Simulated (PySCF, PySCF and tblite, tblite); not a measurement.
# C₄H₅F₂N: telling isomers apart by computed NMR, part 4 of 4

PySCF and tblite. Atoms count from 0. Earlier steps stand in the parts before.

### Step 20. Averages, isomer B: properties at KT2/pcSseg-1 in cyclohexane

Job settings and geometry (Å):

```
{"job": {"study": "conf", "smiles": "C[C@H](F)[C@H](F)C#N", "search": {"seed": 4969, "n_embed": 60, "ff_keep": 14, "window": 2.5, "nmax": 6, "temps": [250, 298.15, 350], "t_ref": 298.15, "order": 0.001}, "level": {"nmr": {"xc": "KT2", "basis": "pcSseg-1", "solvent": "cyclohexane"}, "sp": {"xc": "PBE0", "basis": "def2-SVP", "solvent": "cyclohexane"}, "j": {"xc": "B3LYP", "basis": {"default": "6-31G*", "H": "pcJ-1", "F": "pcJ-1"}, "nuclei": ["H", "F", "P", "Si", "B"]}}, "kind": "conf"}, "charge": 0, "multiplicity": 1}
C     -1.191992     0.800117    -0.113666
C     -0.360288    -0.394198    -0.545724
F     -1.161510    -1.509199    -0.659167
C      0.772360    -0.714370     0.451791
F      0.321206    -0.638070     1.748858
C      1.871536     0.217209     0.260891
N      2.722618     0.960181     0.100330
H     -0.565377     1.687363    -0.074772
H     -1.619329     0.617960     0.869855
H     -1.998934     0.958596    -0.824162
H      0.083969    -0.241411    -1.539389
H      1.126939    -1.744862     0.299130
```

Output:

```text
conformer  sym    E(xTB)   E(DFT)   G(298.15 K)  weight  dipole/D
    1     C1      0.000    0.375    0.321   0.3042    3.995
    2     C1      0.551    0.000    0.000   0.5227    1.950
    3     C1      1.697    0.690    0.655   0.1731    4.806

mean shielding (ppm) by class
class atoms           250 K   298.15 K      350 K
  0 C  0            168.453    168.301    168.183
  1 C  1             89.292      89.37     89.427
  2 F  2             362.17     362.67    363.062
  3 C  3            100.873    100.866    100.855
  4 F  4            389.552    388.822    388.235
  5 C  5             75.833     75.838     75.845
  6 N  6            -24.017    -24.032    -24.048
  7 H  7,8,9         29.971     29.978     29.984
  8 H  10            26.321     26.316     26.312
  9 H  11            26.034     26.059     26.078
```

Wall time 3 min (1 thread of Arm Neoverse N1, shared host). This counts the runs that the step sums up.

The search (ETKDG and KDG, MMFF94s, GFN2-xTB) embedded 60 structures, kept 3 distinct ones after the force field and 3 after xTB; 3 were carried on (window 2.5 kcal/mol at the search's own energies). Energies: PBE0/def2-SVP in cyclohexane with D3(BJ).

Conformer by conformer (298 K):

```csv
no.,group,mirror pair,ΔE xTB,ΔE DFT,ΔG,weight (%),μ (D),F2–C1–C3–F4 (°),"A, B, C (GHz)"
1,C1,no,0.00,0.38,0.32,30.4,4.00,-177,"3.88, 2.14, 1.46"
2,C1,no,0.55,0.00,0.00,52.3,1.95,-78,"4.13, 1.82, 1.67"
3,C1,no,1.70,0.69,0.66,17.3,4.81,72,"3.19, 2.27, 1.80"
```

Energies in kcal/mol. ΔG holds xTB vibrations and rotation, symmetry numbers and mirror pairs.

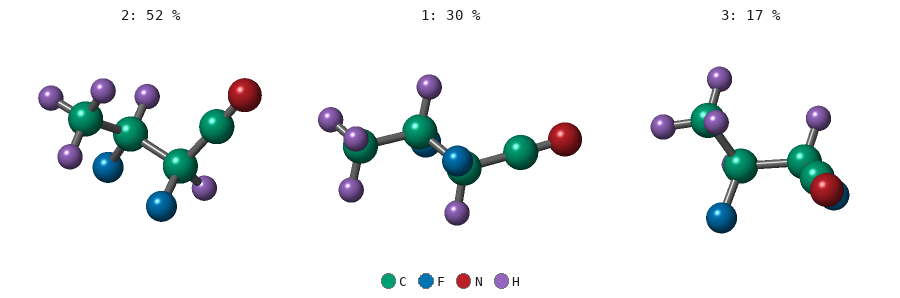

Conformers, most populated first.

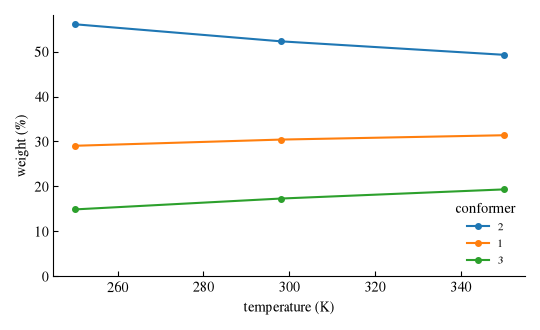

Weights against temperature.

Other ways of weighting, at the same temperature:

```csv
scheme,2,1,3,mean μ (D)
DFT free energy,52,30,17,3.07
"DFT energy, symmetry counted",54,29,17,3.02
DFT energy alone,54,29,17,3.02
"xTB energy, symmetry counted",27,69,4,3.47
xTB free energy,25,71,4,3.51
lowest conformer only,100,0,0,1.95
equal weights,33,33,33,3.58
conformers found from three starts alone,75,0,25,2.66
```

Shifts against references run at the same level ($^{1}$H TMS 31.61, $^{13}$C TMS 185.9 ppm of shielding), by class of atoms, at 298 K:

```csv
atoms,environment,no. 2,no. 1,no. 3,average
C5,nitrile carbon,109.7,111.6,108.5,110.1
C1,sp3 CH bonded to F,97.9,94.2,96.7,96.6
C3,"sp3 CH bonded to F, α to a nitrile",85.5,83.2,87.1,85.1
C0,methyl carbon,15.5,20.6,18.8,17.6
H11,"hydrogen on an sp3 CH bonded to F, α to a nitrile",5.91,5.03,5.40,5.55
H10,hydrogen on an sp3 CH bonded to F,5.29,5.17,5.54,5.30
"H7, H8, H9",hydrogen on a methyl carbon,1.71,1.61,1.46,1.63
F2,fluorine on an sp3 carbon,356.3 (σ),370.0 (σ),369.1 (σ),362.7 (σ)
F4,fluorine on an sp3 carbon,396.7 (σ),383.9 (σ),373.8 (σ),388.8 (σ)
N6,nitrile nitrogen,-24.3 (σ),-22.6 (σ),-25.9 (σ),-24.0 (σ)
```

Couplings (Hz, B3LYP/pcJ-1+6-31G*; one pair named for each class), from conformers that hold 100 % of the weight:

```csv
pair,bonds,no. 2,no. 1,no. 3,average
F4–H11,2,56.6,53.4,53.7,55.1
F2–H10,2,54.0,54.0,55.5,54.3
H7–H8,2,-14.7,-14.7,-14.8,-14.7
F2–H7,3,21.9,22.9,20.6,22.0
F2–F4,3,-3.9,-42.7,-9.5,-16.7
F4–H10,3,21.3,0.7,15.8,14.1
F2–H11,3,14.2,2.6,22.6,12.1
H7–H10,3,6.6,6.1,6.8,6.5
H10–H11,3,0.7,9.7,0.9,3.5
F4–H7,4,2.5,3.9,0.5,2.6
```

Effective distances for nuclear Overhauser effects, ⟨r⁻⁶⟩^(−1/6) over all pairs of two classes (Å): H7···H10 2.62; H10···H11 2.69; H7···H11 3.19.

### Step 21. Shieldings, isomer A, conformer 1: PBE0/pcSseg-1 in tetrahydrofuran

Job settings and geometry (Å):

```
{"job": {"xc": "PBE0", "basis": "pcSseg-1", "solvent": "tetrahydrofuran", "kind": "nmr", "pop": false}, "charge": 0, "multiplicity": 1}
C     -1.240706    -0.605134    -0.338554
C     -0.342728     0.163587     0.610783
F      0.100457    -0.678213     1.597261
C      0.909309     0.749460    -0.062901
F      0.498340     1.814323    -0.821315
C      1.603888    -0.212403    -0.918732
N      2.139513    -0.980798    -1.580404
H     -2.116920    -0.966188     0.197165
H     -0.705220    -1.456070    -0.757495
H     -1.558935     0.051077    -1.147176
H     -0.882700     0.980641     1.108715
H      1.596899     1.139032     0.700597
```

Output:

```text
coarse grid: 10680 points
cycle   1  E = -409.2160670754  dE =  8.625e-01  |g| = 7.401e-01  |ddm| = 3.016e+00
cycle   2  E = -409.0185853632  dE =  1.975e-01  |g| = 1.269e+00  |ddm| = 1.279e+00
cycle   3  E = -409.3079198385  dE = -2.893e-01  |g| = 1.992e-01  |ddm| = 8.753e-01
cycle   4  E = -409.3153904229  dE = -7.471e-03  |g| = 6.393e-02  |ddm| = 1.478e-01
cycle   5  E = -409.3161404245  dE = -7.500e-04  |g| = 1.439e-02  |ddm| = 4.366e-02
cycle   6  E = -409.3161813697  dE = -4.095e-05  |g| = 3.053e-03  |ddm| = 1.198e-02
cycle   7  E = -409.3161833757  dE = -2.006e-06  |g| = 3.783e-04  |ddm| = 2.192e-03
final grid: 105896 points
cycle   8  E = -409.3706299905  dE = -3.759e-05  |g| = 7.671e-03  |ddm| = 2.297e-02
cycle   9  E = -409.3706232668  dE =  6.724e-06  |g| = 1.023e-02  |ddm| = 1.236e-02
cycle  10  E = -409.3706423987  dE = -1.913e-05  |g| = 9.493e-04  |ddm| = 6.482e-03
cycle  11  E = -409.3706425481  dE = -1.494e-07  |g| = 1.971e-04  |ddm| = 7.599e-04
cycle  12  E = -409.3706425533  dE = -5.253e-09  |g| = 8.888e-05  |ddm| = 1.501e-04
cycle  13  E = -409.3706425547  dE = -1.348e-09  |g| = 4.633e-05  |ddm| = 7.497e-05
cycle  14  E = -409.3706425551  dE = -4.356e-10  |g| = 6.177e-06  |ddm| = 3.259e-05
converged SCF energy = -409.3706425551

GIAO shielding tensors (ppm)
atom      isotropic    diamagn.    paramagn.     s11        s22        s33       span
  0 C      168.538     250.002     -81.465    157.687    162.023    185.903     28.217
  1 C       95.629     243.002    -147.373     62.393     76.582    147.914     85.521
  2 F      390.118     474.845     -84.727    350.109    395.450    424.795     74.686
  3 C      102.552     243.423    -140.871     74.797     91.007    141.851     67.054
  4 F      407.380     471.771     -64.391    366.594    408.995    446.551     79.957
  5 C       63.215     261.818    -198.603    -52.653    -49.184    291.481    344.133
  6 N      -40.800     339.743    -380.543   -210.624   -191.656    279.881    490.506
  7 H       29.728      28.570       1.158     25.668     27.162     36.355     10.687
  8 H       29.793      30.744      -0.951     25.790     29.111     34.477      8.687
  9 H       30.115      29.707       0.408     25.853     28.491     36.000     10.146
 10 H       26.309      29.088      -2.779     23.542     25.920     29.465      5.922
 11 H       25.796      26.896      -1.100     23.391     25.019     28.978      5.587
```

It took 20 s on 1 thread of Arm Neoverse N1, shared host.

Key values: HOMO -9.59 eV, LUMO -0.47 eV; dipole 3.83 D.

### Step 22. Shieldings, isomer A, conformer 2: PBE0/pcSseg-1 in tetrahydrofuran

Job settings and geometry (Å):

```
{"job": {"xc": "PBE0", "basis": "pcSseg-1", "solvent": "tetrahydrofuran", "kind": "nmr", "pop": false}, "charge": 0, "multiplicity": 1}
C     -1.224066     0.651222     0.058099
C     -0.465042    -0.662678     0.107038
F     -1.011341    -1.499929    -0.834090
C      1.031841    -0.543416    -0.223825
F      1.708069    -1.492265     0.498206
C      1.588928     0.770433     0.096283
N      2.001625     1.811947     0.342126
H     -2.286886     0.450399     0.182806
H     -1.069184     1.143636    -0.901184
H     -0.890345     1.309630     0.857918
H     -0.578129    -1.165846     1.076290
H      1.195728    -0.773819    -1.285694
```

Output:

```text
coarse grid: 10680 points
cycle   1  E = -409.2099752855  dE =  8.662e-01  |g| = 7.522e-01  |ddm| = 3.040e+00
cycle   2  E = -409.0008381430  dE =  2.091e-01  |g| = 1.305e+00  |ddm| = 1.334e+00
cycle   3  E = -409.3053945078  dE = -3.046e-01  |g| = 1.957e-01  |ddm| = 9.044e-01
cycle   4  E = -409.3125131873  dE = -7.119e-03  |g| = 6.666e-02  |ddm| = 1.464e-01
cycle   5  E = -409.3133345104  dE = -8.213e-04  |g| = 1.563e-02  |ddm| = 4.605e-02
cycle   6  E = -409.3133834821  dE = -4.897e-05  |g| = 3.046e-03  |ddm| = 1.291e-02
cycle   7  E = -409.3133854765  dE = -1.994e-06  |g| = 4.501e-04  |ddm| = 2.289e-03
final grid: 105896 points
cycle   8  E = -409.3675873161  dE = -4.128e-05  |g| = 7.267e-03  |ddm| = 2.659e-02
cycle   9  E = -409.3675811225  dE =  6.194e-06  |g| = 9.726e-03  |ddm| = 1.161e-02
cycle  10  E = -409.3675985490  dE = -1.743e-05  |g| = 9.936e-04  |ddm| = 6.111e-03
cycle  11  E = -409.3675987050  dE = -1.560e-07  |g| = 2.240e-04  |ddm| = 8.208e-04
cycle  12  E = -409.3675987089  dE = -3.934e-09  |g| = 1.612e-04  |ddm| = 2.043e-04
cycle  13  E = -409.3675987143  dE = -5.348e-09  |g| = 4.044e-05  |ddm| = 1.125e-04
cycle  14  E = -409.3675987146  dE = -3.380e-10  |g| = 6.189e-06  |ddm| = 3.207e-05
converged SCF energy = -409.3675987146

GIAO shielding tensors (ppm)
atom      isotropic    diamagn.    paramagn.     s11        s22        s33       span
  0 C      166.361     249.898     -83.537    145.841    170.818    182.425     36.584
  1 C       88.648     243.574    -154.926     64.695     76.910    124.340     59.645
  2 F      376.179     473.671     -97.492    335.378    380.975    412.183     76.805
  3 C       97.643     243.863    -146.220     68.208     90.114    134.606     66.399
  4 F      391.259     469.808     -78.549    348.275    395.613    429.888     81.613
  5 C       63.618     262.582    -198.963    -54.784    -47.638    293.278    348.062
  6 N      -40.090     339.765    -379.855   -199.645   -188.615    267.990    467.635
  7 H       29.802      28.506       1.296     25.751     27.344     36.311     10.560
  8 H       29.976      30.435      -0.459     26.774     28.465     34.690      7.916
  9 H       29.937      30.770      -0.832     25.499     28.817     35.496      9.997
 10 H       26.175      29.120      -2.945     24.517     25.512     28.495      3.978
 11 H       25.826      27.419      -1.594     24.532     25.256     27.689      3.157
```

It took 19 s on 1 thread of Arm Neoverse N1, shared host.

In short: HOMO -9.58 eV, LUMO -0.35 eV; dipole 2.44 D.

### Step 23. The ensemble, isomer A: properties at PBE0/pcSseg-1 in tetrahydrofuran

Job settings and geometry (Å):

```
{"job": {"study": "conf", "smiles": "C[C@@H](F)[C@H](F)C#N", "search": {"seed": 4969, "n_embed": 60, "ff_keep": 14, "window": 2.5, "nmax": 6, "temps": [250, 298.15, 350], "t_ref": 298.15, "order": 0.001}, "level": {"nmr": {"xc": "PBE0", "basis": "pcSseg-1", "solvent": "tetrahydrofuran"}, "alter": {"geometry": "GFN1-xTB"}, "change": "PBE0/pcSseg-1; solvent tetrahydrofuran; GFN1-xTB geometries"}, "kind": "conf"}, "charge": 0, "multiplicity": 1}
C     -1.240706    -0.605134    -0.338554
C     -0.342728     0.163587     0.610783
F      0.100457    -0.678213     1.597261
C      0.909309     0.749460    -0.062901
F      0.498340     1.814323    -0.821315
C      1.603888    -0.212403    -0.918732
N      2.139513    -0.980798    -1.580404
H     -2.116920    -0.966188     0.197165
H     -0.705220    -1.456070    -0.757495
H     -1.558935     0.051077    -1.147176
H     -0.882700     0.980641     1.108715
H      1.596899     1.139032     0.700597
```

Output:

```text
conformer  sym    E(xTB)   E(DFT)   G(298.15 K)  weight  dipole/D
    1     C1      0.000    0.000    0.000   0.9601    3.833
    2     C1      0.752    1.915    1.885   0.0399    2.441

mean shielding (ppm) by class
class atoms           250 K   298.15 K      350 K
  0 C  0             168.49    168.451    168.402
  1 C  1             95.476     95.351     95.193
  2 F  2            389.811    389.562    389.247
  3 C  3            102.444    102.356    102.245
  4 F  4            407.025    406.737    406.373
  5 C  5             63.224     63.231      63.24
  6 N  6            -40.784    -40.771    -40.755
  7 H  7,8,9         29.879      29.88      29.88
  8 H  10            26.306     26.304     26.301
  9 H  11            25.797     25.797     25.798
```

Wall time 39 s (1 thread of Arm Neoverse N1, shared host). This counts the runs that the step sums up.

Against the first level, at 298 K (shieldings, ppm; largest changes first):

```csv
atoms,KT2/pcSseg-1 in cyclohexane,PBE0/pcSseg-1 in tetrahydrofuran,change
F4,381.0,406.7,+25.7
F2,366.0,389.6,+23.6
N6,-26.8,-40.8,-14.0
C5,76.0,63.2,-12.8
C1,91.6,95.4,+3.8
C3,100.7,102.4,+1.6
C0,167.1,168.5,+1.3
H11,25.88,25.80,-0.09
"H7, H8, H9",29.92,29.88,-0.04
H10,26.28,26.30,+0.02
```

Weights: from PBE0/def2-SVP in cyclohexane energies 1: 72 %, 2: 28 %; from PBE0/pcSseg-1 in tetrahydrofuran energies 1: 96 %, 2: 4 % (with a dispersion term where the level has one and the same thermal terms, so they don't follow from the SCF energies alone). Times: 2.1 min and 39 s.

### Step 24. Assigning the signals

Job settings and geometry (Å):

```
{"job": {"study": "set", "relation": "diastereomers", "members": [{"smiles": "[CH3:1][C@@H:2]([F:3])[C@H:4]([F:5])[C:6]#[N:7]"}, {"smiles": "[CH3:1][C@H:2]([F:3])[C@H:4]([F:5])[C:6]#[N:7]"}], "charge": 0, "search": {"seed": 4969, "n_embed": 60, "ff_keep": 14, "window": 2.5, "nmax": 6, "temps": [250, 298.15, 350], "t_ref": 298.15, "order": 0.001}, "level": {"nmr": {"xc": "KT2", "basis": "pcSseg-1", "solvent": "cyclohexane"}, "sp": {"xc": "PBE0", "basis": "def2-SVP", "solvent": "cyclohexane"}, "j": {"xc": "B3LYP", "basis": {"default": "6-31G*", "H": "pcJ-1", "F": "pcJ-1"}, "nuclei": ["H", "F", "P", "Si", "B"]}}, "dp4": {"C": [1.5, 10], "H": [0.2, 10]}, "second_levels": [{"nmr": {"xc": "PBE0", "basis": "pcSseg-1", "solvent": "tetrahydrofuran"}, "wide": true, "alter": {"geometry": "GFN1-xTB"}, "change": "PBE0/pcSseg-1; solvent tetrahydrofuran; GFN1-xTB geometries"}], "kind": "set"}, "charge": 0, "multiplicity": 1}
C     -1.238343    -0.607509    -0.342297
C     -0.340184     0.154373     0.615381
F      0.102895    -0.677892     1.618497
C      0.905123     0.756452    -0.072400
F      0.504446     1.834988    -0.827678
C      1.590868    -0.212897    -0.911468
N      2.125477    -0.979631    -1.565804
H     -2.114413    -0.972153     0.187761
H     -0.703839    -1.455660    -0.765231
H     -1.555216     0.053917    -1.144353
H     -0.882966     0.972661     1.108195
H      1.607350     1.132665     0.687342
```

Output:

```text
isomer  G rel   conformers  SMILES
A     0.582      2   C[C@@H](F)[C@H](F)C#N
B     0.000      3   C[C@H](F)[C@H](F)C#N

signals of isomer A at the second level: probabilities [0.94901, 0.05099]
```

The 2 candidates (diastereomers), with energies and dipoles from their ensembles above, at 298 K; shieldings at KT2/pcSseg-1 in cyclohexane:

```csv
isomer,SMILES,conformers,ΔE,ΔG,μ rms (D)
A,C[C@@H](F)[C@H](F)C#N,2,0.40,0.58,3.01
B,C[C@H](F)[C@H](F)C#N,3,0.00,0.00,3.29
```

Energies in kcal/mol.

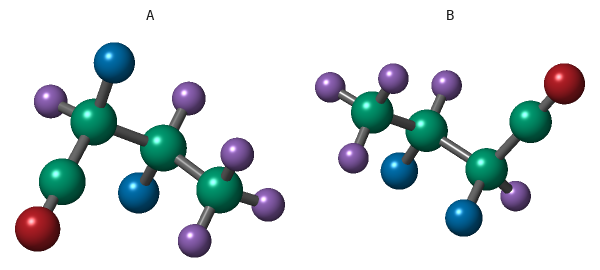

The leading conformer of each candidate.

The signals of isomer A, computed at a second level (PBE0/pcSseg-1 in tetrahydrofuran on GFN1-xTB geometries), stand in for a spectrum. The test takes 4 C values, 3 H values (hydrogens on carbon alone). Each candidate's shieldings are matched to them by assigned atoms (like hydrogens of one group may swap) by a straight-line fit, or by a shift alone where signals are few or close (slope 1; a small slope inflates the errors), and the errors are weighed by Student-t tails (C: width 1.5 ppm, H: width 0.2 ppm).

```csv
candidate,C slope,C mean error,C largest,H slope,H mean error,H largest,P(C),P(H),P(all)
A,0.90,5.6,7.6,1.00,0.04,0.06,88.9,69.8,94.9
B,0.92,6.2,9.0,1.00,0.09,0.14,11.1,30.2,5.1
```

Errors in ppm, probabilities in per cent.

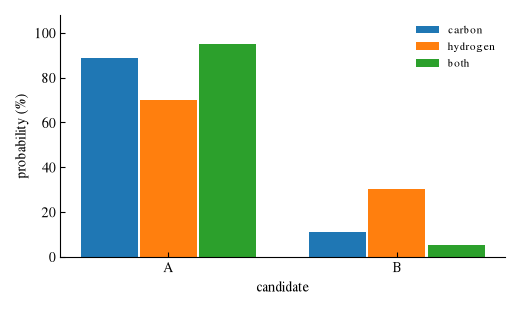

Probabilities for the signals of isomer A.

### Step 25. What came out

What follows sums up all 4 parts.

```
                                                              quantity                                                value
                                                  conformers, isomer A  2; the first in weight is no. 1 (C1), 72 % at 298 K
                                     root-mean-square dipole, isomer A                                               3.01 D
      averaged $^{13}$C shifts, isomer A (KT2/pcSseg-1 in cyclohexane)                          109.9, 94.3, 85.2, 18.8 ppm
       averaged $^{1}$H shifts, isomer A (KT2/pcSseg-1 in cyclohexane)                                 5.73, 5.33, 1.69 ppm
                                                  conformers, isomer B  3; the first in weight is no. 2 (C1), 52 % at 298 K
                                     root-mean-square dipole, isomer B                                               3.29 D
      averaged $^{13}$C shifts, isomer B (KT2/pcSseg-1 in cyclohexane)                          110.1, 96.6, 85.1, 17.6 ppm
       averaged $^{1}$H shifts, isomer B (KT2/pcSseg-1 in cyclohexane)                                 5.55, 5.30, 1.63 ppm
                                                 lowest in free energy                                             isomer B
signals of A (PBE0/pcSseg-1 in tetrahydrofuran on GFN1-xTB geometries)                                     best fit A, 95 %
```

Conformer 1 leads for isomer A with 72 % at 298 K, and its share goes from 75 % at 250 K to 69 % at 350 K. Among conformers of isomer A over 5 %, C1 differs by 5.2 ppm, while the average moves by 0.3 ppm from 250 to 350 K. Among vicinal couplings, F2–F4 differs most between the conformers listed (-36.6 for no. 1, -8.1 for no. 2; average -28.6 Hz). Conformer 2 leads for isomer B with 52 % at 298 K, and its share goes from 56 % at 250 K to 49 % at 350 K. xTB puts no. 1 lowest, DFT no. 2. Among conformers of isomer B over 5 %, H11 differs by 0.88 ppm, while the average moves by 0.04 ppm from 250 to 350 K. Among vicinal couplings, F2–F4 differs most between the conformers listed (-3.9 for no. 2, -42.7 for no. 1, -9.5 for no. 3; average -16.7 Hz). Going from KT2/pcSseg-1 in cyclohexane to PBE0/pcSseg-1 in tetrahydrofuran moves F4 of isomer A most, by 25.7 ppm of raw shielding (the geometries differ too); the energies behind both averages, dispersion terms included where typed, rank the same conformer first. The test names the right isomer, A, with 95 %. The stand-in spectrum is computed, so it shares conformers and some errors with the candidates; a measured one would test harder.
